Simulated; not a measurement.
# Cd5Se3S2: properties of a relaxed candidate

This session takes a relaxed cell of Cd5Se3S2 and sets out to see whether it has a gap, which orbitals make up the states near it and how charge is shared and locate the band edges and the effective masses.

Program: an electronic-structure code. Level of theory: DFT PBE, scalar-relativistic, plane waves, PAW. These are calculated values, not measurements.

1 further run of the same task is left out (set aside as unsound or not needed).

### 1 Starting point

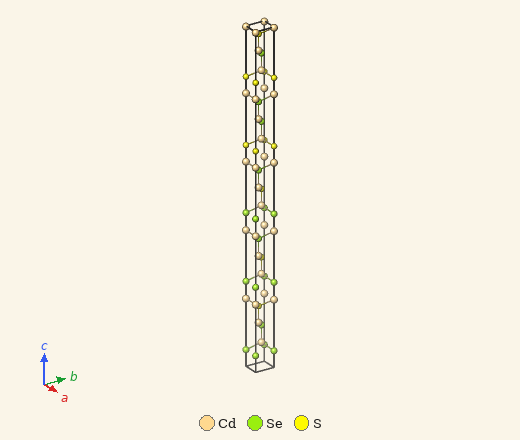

Start, viewed slightly off an axis; cadmium orange, selenium green, sulfur yellow. The cell drawn here is the conventional one.

Structure file:

```cif
data_structure
_symmetry_space_group_name_H-M 'P 1'
_symmetry_Int_Tables_number 1
_cell_length_a 17.7688
_cell_length_b 17.7688
_cell_length_c 17.7688
_cell_angle_alpha 13.908
_cell_angle_beta 13.908
_cell_angle_gamma 13.908
_cell_volume 282.06
loop_
_atom_site_label
_atom_site_type_symbol
_atom_site_fract_x
_atom_site_fract_y
_atom_site_fract_z
_atom_site_occupancy
Cd1 Cd 0.00213 0.00213 0.00213 1
Cd2 Cd 0.59993 0.59993 0.59993 1
Cd3 Cd 0.19781 0.19781 0.19781 1
Cd4 Cd 0.80107 0.80107 0.80107 1
Cd5 Cd 0.39886 0.39886 0.39886 1
Se1 Se 0.95130 0.95130 0.95130 1
Se2 Se 0.54923 0.54923 0.54923 1
Se3 Se 0.75025 0.75025 0.75025 1
S1 S 0.14918 0.14918 0.14918 1
S2 S 0.35024 0.35024 0.35024 1
```

It is the end of an earlier relaxation with the same method, from a generated guess; it is a trial structure. At a tolerance of 0.02 Å it has space group R3m (No. 160); it has 28.21 Å³/atom, an uncorrected energy of -0.64 eV/atom over the elements.

### 2 Bands, states and charges

input.yaml

```yaml
crystal:
  lattice:
    - [2.1512472134, 1.2420231578, 17.5942768219]
    - [-2.1512472134, 1.2420231578, 17.5942768219]
    - [0.0, -2.4840463155, 17.5942768219]
  atoms:
    - { symbol: Cd, position: [0.0021305622, 0.0021305622, 0.0021305622] }
    - { symbol: Cd, position: [0.5999311644, 0.5999311644, 0.5999311644] }
    - { symbol: Cd, position: [0.1978075231, 0.1978075231, 0.1978075231] }
    - { symbol: Cd, position: [0.801069183, 0.801069183, 0.801069183] }
    - { symbol: Cd, position: [0.3988613947, 0.3988613947, 0.3988613947] }
    - { symbol: Se, position: [0.9513027474, 0.9513027474, 0.9513027474] }
    - { symbol: Se, position: [0.5492266191, 0.5492266191, 0.5492266191] }
    - { symbol: Se, position: [0.7502548106, 0.7502548106, 0.7502548106] }
    - { symbol: S, position: [0.1491801588, 0.1491801588, 0.1491801588] }
    - { symbol: S, position: [0.3502358368, 0.3502358368, 0.3502358368] }
basis:
  ecutwfc: 420
kpoints:
  mp_grid: { grid: [12, 12, 12] }
  band_path:
    path:
      - [[0.0, 0.0, 0.0], [-0.5, -0.5, -0.5], [-0.5, -0.16998886, -0.83001114]]
      - [[-0.16998886, 0.16998886, -0.5], [0.0, 0.0, -0.5], [0.0, 0.0, 0.0], [0.0, 0.33499443, -0.33499443]]
      - [[-0.33499443, 0.0, -0.66500557], [-0.5, 0.0, -0.5], [0.0, 0.0, 0.0]]
    npoints: 14
hamiltonian:
  xc: pbe
scf:
  occupations: { method: gaussian, width: 0.02 }
  n_extra_bands: 25
output:
  forces: true
  stress: true
  eigenvalues: true
  populations: true
  dos: { projected: true, de: 0.02, nscf_kmesh: { grid: [18, 18, 18] } }
  bader: true
  write_density: true
  write_potential: true
  elf: true
  volumetric_format: npy
```

The run is started by

```console
> dft run input.yaml --threads 4 --pin off --max-ram 8192MiB --backend cpu --events-out ev --progress --plain --runs-dir out
```

Standard output:

```text
Warning: RAYON_NUM_THREADS=4 ignored (pool sized by the plan → 4); use --threads N
basis.fft_grid_basis auto: the FFT boxes are laid along the combinations [[1, -1, 0], [0, 1, 0], [0, -1, 1]] of the cell's own vectors, 4.302, 17.769 and 4.302 Å long. The dense box has 30×120×30 points. Along the cell's own vectors, as sized, it would have 120×120×120, 16.00 times as many. Of the 6 symmetry operations that the crystal satisfies within crystal.symmetry.tolerance (time reversal apart; of a slab, those that keep its plane) the dense box along the cell's own vectors carries 6, and the one as laid loses 4 of those. basis.fft_grid_basis: typed keeps the cell's own vectors: state it where this run's energies or levels are differenced outside the engine with another run's, or held beside a run that keeps those vectors. Those combinations have planes normal to reciprocal vector 3, as the cell's own vectors have. Each planar average written beside output.write_density, output.write_potential has a row for each plane of the box: 30. The volumetric files lie along those combinations, not along the cell's own vectors: a cube or XSF file states them, and fields.json those of NumPy files.
scf.n_extra_bands = 25 over 80 filled bands (N_el = 160.0): the run solves 105 bands
Engine: dft, x86_64-unknown-linux-gnu
Pseudopotentials: kind: paw
Pseudopotential: Cd, paw, valence charge 20, recommended cutoff 420 eV (normal), Cd.paw
Pseudopotential: Se, paw, valence charge 16, recommended cutoff 420 eV (normal), Se.paw
Pseudopotential: S, paw, valence charge 6, recommended cutoff 420 eV (normal), S.paw
Functional definition: PBE
  parameter kappa = 0.804
  parameter beta = 0.06672455060314922
  exchange = pbe_x(kappa = kappa, mu = beta*pi^2/3)
  correlation = pbe_c(beta = beta)
Crystal: 10 atoms, lattice volume = 282.061 Å³
Basis set: ecut = 420 eV, 5465 PW (Γ), FFT grids on a1−a2, a2, −a2+a3, exchange–correlation on 60×240×60 points (8 copies of the dense FFT grid, shifted against one another)
Bands: 105, of which v1, the nominal top of the filled ones, is band 80 counted from 1 (79 counted from 0)
Symmetry: 6 space group operations
Space group: R3m (ITA 160), of the structure as read, at distance tolerance 6.6e-5 Å
k-points: 189 of 1728 (time reversal used)
Non-local potential: Cd, projectors of the file, l = 0: 3, l = 1: 2, l = 2: 2, l = 3: 1
Non-local potential: Se, projectors of the file, l = 0: 2, l = 1: 2, l = 2: 3, l = 3: 1
Non-local potential: S, projectors of the file, l = 0: 2, l = 1: 2, l = 2: 2
PAW form: soft (Blöchl's): semilocal exchange-correlation on the pseudo side does not see the compensation charge
PAW one-centre angular grid: Cd, 590 points (default); XC on 64 Gauss nodes
PAW one-centre angular grid: Se, 590 points (default); XC on 64 Gauss nodes
PAW one-centre angular grid: S, 110 points (default); XC on 64 Gauss nodes
Initial density: superposition of atomic densities (neutral atoms: chi_scale 0, normalization atom), corrected by the library's trained network
Initial wavefunctions: pseudopotential atomic-orbital guess
Functional: x = pbe(κ = 0.804, μ = 0.2195149727645171), c = pbe(β = 0.06672455060314922)
SCF iter   1: F=—  HF=-59489.970337 eV  |F-HF|=—  |Δ(HF+E_count)|=         —  Δρ=9.53e-4  dr2=6.29e-3  ethr=1.77e-3  ⟨swp⟩=6.0  Hψ=73937  notcnv=0  defer=636
preconditioner: auto → Resta (q_TF=auto, 2.482 Å⁻¹)  ε∞=3.7  [insulator: Δε(μ)=0.555 eV  Ē_g=12.767 eV  σ=0.020 eV  W_gap=1.00  n_scr=72 (ndim 8)  ℏωp=21.0 eV  f_vac=0.192  D(μ)=0.00/eV (n_scr^D=0)  ε∞_Penn≈3.7]
SCF iter   2: F=—  HF=-59489.971881 eV  |F-HF|=—  |Δ(HF+E_count)|=   1.54e-3  Δρ=4.61e-4  dr2=1.27e-3  ethr=3.93e-6  ⟨swp⟩=2.0  Hψ=32266  notcnv=0  defer=3508
SCF iter   3: F=—  HF=-59489.971923 eV  |F-HF|=—  |Δ(HF+E_count)|=   4.17e-5  Δρ=1.72e-4  dr2=1.19e-4  ethr=7.93e-7  ⟨swp⟩=2.0  Hψ=27021  notcnv=0  defer=3508
SCF iter   4: F=—  HF=-59489.971994 eV  |F-HF|=—  |Δ(HF+E_count)|=   7.05e-5  Δρ=8.51e-5  dr2=2.75e-5  ethr=7.46e-8  ⟨swp⟩=2.0  Hψ=26673  notcnv=0  defer=3508
SCF iter   5: F=—  HF=-59489.972049 eV  |F-HF|=—  |Δ(HF+E_count)|=   5.50e-5  Δρ=2.54e-5  dr2=2.59e-6  ethr=1.72e-8  ⟨swp⟩=2.0  Hψ=24806  notcnv=0  defer=3508
SCF iter   6: F=—  HF=-59489.972051 eV  |F-HF|=—  |Δ(HF+E_count)|=   2.45e-6  Δρ=1.00e-5  dr2=2.83e-7  ethr=1.62e-9  ⟨swp⟩=2.0  Hψ=26700  notcnv=0  defer=3508
SCF iter   7: F=-59489.972052 eV  HF=-59489.972051 eV  |F-HF|=2.30e-8  |Δ(HF+E_count)|=   4.72e-7  Δρ=3.71e-6  dr2=5.20e-8  ethr=6.25e-11  ⟨swp⟩=14.7  Hψ=148339  notcnv=0
SCF 1 converged in 7 iterations: F = -59489.972052 eV  dr2 = 5.20e-8
NSCF: frozen V_eff on 101 k-points
NSCF: frozen V_eff on 580 k-points
SCF converged after 7 iterations
Free energy (F): -59489.972052 eV
Harris-Foulkes:  -59489.972051 eV  (|F-HF|=2.30e-8)
Internal energy: -59489.972052 eV  (E = F + TS)
E sigma→0 (E₀):  -59489.972052 eV
Fermi energy:    6.948639 eV
--- Per-component energies (eV) ---
  E_band       = -3779.080218
  E_kinetic    = 3089.834369
  E_local      = -28319.934900  (includes V_loc(G=0)·N_el)
  E_nonlocal   = -1562.206724
  E_hartree    = 13321.716157
  E_xc         = -1388.308788
  E_vxc        = -1574.423606  (∫ρ·V_xc dr)
  E_paw        = -27352.330013  (= ΣΔE_a)
  E_vpaw       = -2055.806026  (= ΣTr[D̂ρ^β])
  E_aug_tail   = -0.001772  (compensation charges beyond the density's cutoff)
  E_ewald      = -17278.740381
  E_smearing   = -0.000000  (= −TS)
  E_closure    = -0.000000  (closes the sum)
  Σ components = -59489.972052   (vs F -59489.972052, Δ=0.00e0)
--- Forces (eV/Å), atoms counted from 1 ---
  atom   1  Cd     0.00000000     0.00000000     0.00010899
  atom   2  Cd     0.00000000     0.00000000     0.00052133
  atom   3  Cd     0.00000000    -0.00000000    -0.00026644
  atom   4  Cd     0.00000000     0.00000000     0.00014192
  atom   5  Cd     0.00000000    -0.00000000    -0.00027264
  atom   6  Se     0.00000000    -0.00000000    -0.00177004
  atom   7  Se     0.00000000     0.00000000     0.00114872
  atom   8  Se     0.00000000     0.00000000     0.00012613
  atom   9  S      0.00000000    -0.00000000    -0.00006056
  atom  10  S      0.00000000     0.00000000     0.00030782
  max |Σ_I F_I| component: 1.48e-5 eV/Å
--- Stress (GPa, compression-positive) ---
       -0.001458       0.000000       0.000000
        0.000000      -0.001458       0.000000
        0.000000       0.000000      -0.000942
  P = ⅓ Tr σ = -0.0013 GPa (-0.013 kbar)
--- Band table (eV; the first three rows and the last of 189) ---
  k-point 0: bands = ["-94.9243", "-94.9170", "-94.8380", "-94.8290", "-94.8181", "-56.0044", "-55.9971", "-55.9897", "-55.9897", "-55.9823", "-55.9823", "-55.9069", "-55.9069", "-55.9067", "-55.9031", "-55.9031", "-55.8920", "-55.8920", "-55.8894", "-55.8788", "-39.8692", "-39.8654", "-39.8654", "-39.8582", "-39.8582", "-39.8524", "-39.8504", "-39.8489", "-39.8489", "-39.8469", "-39.8469", "-39.8425", "-39.8425", "-39.8404", "-39.8404", "-5.6637", "-5.5600", "-5.5262", "-5.3491", "-5.3260", "-1.1641", "-1.1641", "-1.1485", "-1.1485", "-1.1396", "-1.0601", "-1.0601", "-1.0383", "-1.0285", "-1.0285", "-1.0216", "-1.0216", "-0.9790", "-0.8280", "-0.8280", "-0.8179", "-0.8179", "-0.7516", "-0.7516", "-0.7394", "-0.7394", "-0.7309", "-0.7309", "-0.6171", "-0.6044", "2.7568", "2.7828", "4.5410", "4.6651", "5.7514", "5.7514", "5.8019", "5.8019", "6.3226", "6.3226", "6.4922", "6.4922", "6.5177", "6.6604", "6.6604", "7.2363", "8.5934", "8.7700", "9.1208", "9.2106", "12.2357", "12.5870", "12.7172", "12.7172", "12.7319", "13.0312", "13.0312", "13.1407", "13.1407", "13.2319", "13.2319", "13.3053", "13.3053", "13.4599", "13.5549", "16.6375", "16.6375", "16.6376", "16.6513", "16.7371"]
  k-point 1: bands = ["-94.9243", "-94.9170", "-94.8380", "-94.8290", "-94.8181", "-56.0044", "-55.9971", "-55.9897", "-55.9897", "-55.9823", "-55.9823", "-55.9069", "-55.9069", "-55.9067", "-55.9032", "-55.9031", "-55.8920", "-55.8920", "-55.8894", "-55.8788", "-39.8692", "-39.8654", "-39.8654", "-39.8582", "-39.8582", "-39.8524", "-39.8504", "-39.8489", "-39.8489", "-39.8469", "-39.8469", "-39.8425", "-39.8425", "-39.8404", "-39.8404", "-5.6429", "-5.5434", "-5.5085", "-5.3388", "-5.3151", "-1.1548", "-1.1509", "-1.1394", "-1.1382", "-1.1322", "-1.0545", "-1.0516", "-1.0298", "-1.0191", "-1.0159", "-1.0127", "-1.0117", "-0.9690", "-0.8305", "-0.8282", "-0.8222", "-0.8180", "-0.7562", "-0.7518", "-0.7455", "-0.7383", "-0.7380", "-0.7294", "-0.6021", "-0.5787", "2.7659", "2.8360", "4.4690", "4.6033", "5.4741", "5.6100", "5.6670", "5.7505", "6.0549", "6.0742", "6.2289", "6.2844", "6.4669", "6.4714", "6.5927", "7.7771", "8.8194", "9.0323", "9.4154", "9.5187", "12.0581", "12.3200", "12.5397", "12.7979", "12.8190", "12.8289", "12.9426", "13.0642", "13.1791", "13.2814", "13.3322", "13.3999", "13.4811", "13.5076", "13.6251", "15.9371", "16.2659", "16.7668", "16.9477", "16.9794"]
  k-point 2: bands = ["-94.9243", "-94.9170", "-94.8380", "-94.8290", "-94.8181", "-56.0044", "-55.9971", "-55.9897", "-55.9897", "-55.9823", "-55.9823", "-55.9070", "-55.9069", "-55.9067", "-55.9032", "-55.9032", "-55.8921", "-55.8920", "-55.8894", "-55.8788", "-39.8692", "-39.8654", "-39.8654", "-39.8582", "-39.8582", "-39.8524", "-39.8504", "-39.8490", "-39.8489", "-39.8469", "-39.8469", "-39.8425", "-39.8425", "-39.8404", "-39.8404", "-5.5849", "-5.4981", "-5.4593", "-5.3114", "-5.2858", "-1.1302", "-1.1233", "-1.1158", "-1.1113", "-1.0992", "-1.0387", "-1.0283", "-1.0053", "-0.9990", "-0.9939", "-0.9845", "-0.9693", "-0.9351", "-0.8396", "-0.8275", "-0.8253", "-0.8173", "-0.7708", "-0.7548", "-0.7512", "-0.7417", "-0.7339", "-0.7262", "-0.5573", "-0.5242", "2.8161", "2.9377", "4.2476", "4.2935", "4.9037", "5.1559", "5.3203", "5.4705", "5.5860", "5.6931", "5.8585", "6.0302", "6.3218", "6.3358", "6.4373", "8.4847", "9.2030", "9.5428", "10.0023", "10.1247", "11.4837", "12.1653", "12.2408", "12.2756", "12.5755", "13.0555", "13.1166", "13.1929", "13.2198", "13.3304", "13.6113", "13.6320", "13.6775", "13.8488", "13.9431", "15.2536", "16.0789", "16.2383", "16.6645", "16.8040"]
  k-point 188: bands = ["-94.9243", "-94.9170", "-94.8380", "-94.8290", "-94.8181", "-56.0044", "-55.9971", "-55.9897", "-55.9897", "-55.9823", "-55.9823", "-55.9069", "-55.9069", "-55.9067", "-55.9031", "-55.9031", "-55.8920", "-55.8920", "-55.8894", "-55.8788", "-39.8692", "-39.8654", "-39.8654", "-39.8582", "-39.8582", "-39.8524", "-39.8504", "-39.8489", "-39.8489", "-39.8469", "-39.8469", "-39.8425", "-39.8425", "-39.8404", "-39.8404", "-5.6392", "-5.6219", "-5.4580", "-5.4021", "-5.3037", "-1.1621", "-1.1621", "-1.1510", "-1.1510", "-1.1189", "-1.1011", "-1.0593", "-1.0593", "-1.0287", "-1.0287", "-1.0217", "-1.0217", "-0.8509", "-0.8280", "-0.8280", "-0.8180", "-0.8180", "-0.8063", "-0.7513", "-0.7513", "-0.7405", "-0.7405", "-0.7300", "-0.7300", "-0.4966", "2.4517", "3.5163", "3.6159", "5.6806", "5.7313", "5.7379", "5.7379", "5.8211", "5.8211", "6.2929", "6.2929", "6.5413", "6.5413", "6.6353", "6.6353", "7.9244", "7.9620", "8.9786", "9.1122", "9.2105", "12.4154", "12.5277", "12.7680", "12.8191", "12.8191", "12.8572", "12.8572", "13.0207", "13.1939", "13.1939", "13.2115", "13.2115", "13.3443", "13.3443", "13.8173", "16.7323", "16.8005", "16.8252", "16.8252", "16.8395"]
--- Löwdin populations: 10 sites ---
  site symbol       q [e]
     0     Cd     18.7590
     1     Cd     18.7813
     2     Cd     18.7750
     3     Cd     18.7585
     4     Cd     18.7748
     5     Se     17.0291
     6     Se     17.0324
     7     Se     17.0332
     8      S      7.0580
     9      S      7.0581
  spilling = 0.005878 (of n_electrons = 160.000000)
--- Bader charges: 10 sites ---
  site symbol  charge [e]  shift [e]
     0     Cd      0.8321     0.0025
     1     Cd      0.7213     0.0024
     2     Cd      0.7450     0.0026
     3     Cd      0.8329     0.0025
     4     Cd      0.7450     0.0027
     5     Se     -0.7213     0.0024
     6     Se     -0.7247     0.0024
     7     Se     -0.7261     0.0024
     8      S     -0.8522     0.0028
     9      S     -0.8520     0.0028
  estimated error of the sums over rays = 3.5e-4 e
```

Wall time 19 min (4 threads of Intel Xeon at 2.50GHz (Skylake/Cascade Lake), shared host); peak memory 5.5 GiB.

Site by site:

```tsv
atom	Löwdin electrons	Bader charge (e)	Bader volume (Å³)
Cd1	18.76	+0.83	23.1
Cd2	18.78	+0.72	23.5
Cd3	18.77	+0.74	23.0
Cd4	18.76	+0.83	23.1
Cd5	18.77	+0.74	23.0
Se6	17.03	-0.72	34.6
Se7	17.03	-0.72	34.7
Se8	17.03	-0.73	34.6
S9	7.06	-0.85	31.2
S10	7.06	-0.85	31.2
```

The Löwdin counts miss 0.94 of the 160 electrons, which the atomic orbitals do not span, so they are no charges.

From bands.tsv, the levels nearest the gap at the path's corners, in eV from the valence-band top:

| point | band 77 | band 78 | band 79 | band 80 | band 81 | band 82 | band 83 | band 84 |
| --- | --- | --- | --- | --- | --- | --- | --- | --- |
| Γ | -0.17 | -0.14 | 0.00 | 0.00 | 0.58 | 1.93 | 2.11 | 2.46 |
| T | -0.12 | -0.12 | -0.03 | -0.03 | 1.26 | 1.30 | 2.32 | 2.45 |
| H2 | -1.45 | -1.38 | -1.30 | -1.22 | 3.90 | 3.94 | 4.11 | 4.15 |
| H0 | -1.45 | -1.38 | -1.30 | -1.22 | 3.90 | 3.94 | 4.11 | 4.15 |
| L | -1.21 | -1.00 | -0.79 | -0.72 | 2.44 | 3.38 | 3.44 | 3.59 |
| Γ | -0.17 | -0.14 | 0.00 | 0.00 | 0.58 | 1.93 | 2.11 | 2.46 |
| S0 | -1.47 | -1.37 | -1.31 | -1.22 | 3.90 | 4.00 | 4.03 | 4.21 |
| S2 | -1.47 | -1.37 | -1.31 | -1.22 | 3.90 | 4.00 | 4.03 | 4.21 |
| F | -1.14 | -1.10 | -0.88 | -0.78 | 2.82 | 2.86 | 3.27 | 3.62 |
| Γ | -0.17 | -0.14 | 0.00 | 0.00 | 0.58 | 1.93 | 2.11 | 2.46 |

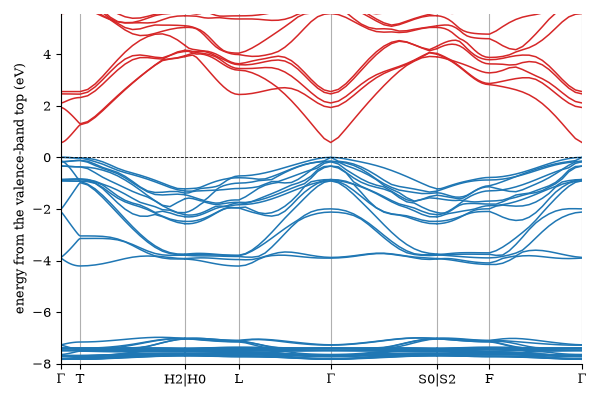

Bands along the path; filled bands blue, empty bands red. Deeper bands lie below the window drawn.

States per cell in windows of 1 eV, from dos.tsv and pdos.tsv (zero at the valence-band top):

```csv
from,to,total,Cd 5s,Cd 4d,Se 4p,S 3p
-7,-6,0.71,0.00,0.65,0.00,0.00
-6,-5,0.00,0.00,0.00,0.00,0.00
-5,-4,0.77,0.21,0.01,0.23,0.30
-4,-3,7.40,2.26,0.22,2.69,1.93
-3,-2,4.70,0.35,0.21,1.87,1.99
-2,-1,11.28,0.20,0.47,5.80,4.30
-1,0,5.83,0.04,0.30,4.05,1.26
0,1,0.03,0.01,0.00,0.01,0.00
1,2,0.29,0.16,0.00,0.05,0.04
2,3,2.05,1.10,0.01,0.30,0.24
3,4,6.08,2.50,0.01,0.82,0.58
4,5,4.79,1.29,0.01,0.60,0.33
5,6,6.04,0.31,0.01,0.25,0.12
```

A further 129 or so states lie below the table's range.

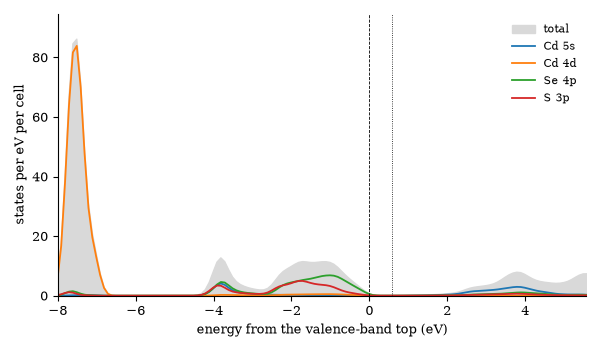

Total and projected density of states, smoothed over about 0.40 eV. The dotted line marks the lowest empty level found on the path.

Axes a, b and c in the maps are those of this run's conventional cell (a, b, c = 4.302, 4.302, 52.783 Å).

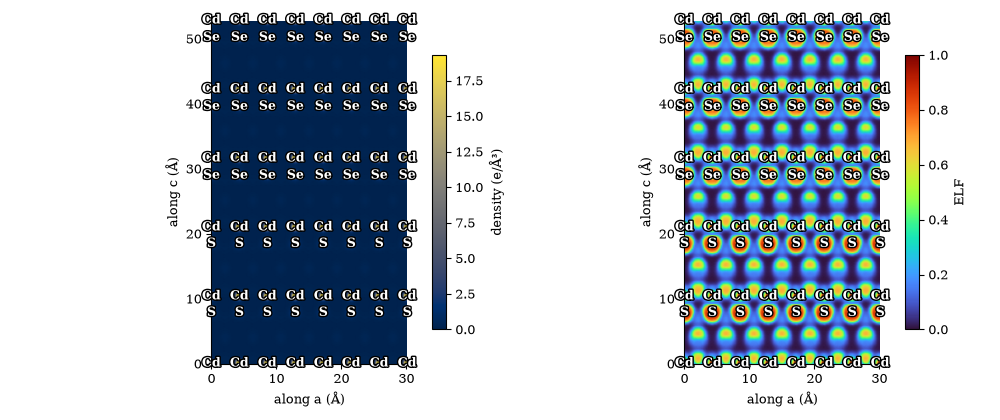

Density (left) and ELF (right) in a lattice plane of the grid's cell (edges 4.30 and 52.78 Å, at 0.000 of the third edge), which holds Cd and Se and S. Only atoms in the plane are labelled; the density scale stops at 19.30 e/Å³. Both are smooth fields of the valence electrons: close to the nuclei they are not physical.

Outside the cores ELF peaks at 0.89 in the shell around S, 0.8 Å from S; 0.82 in the shell around Se, 0.9 Å from Se.

[end of part 1 of 2]
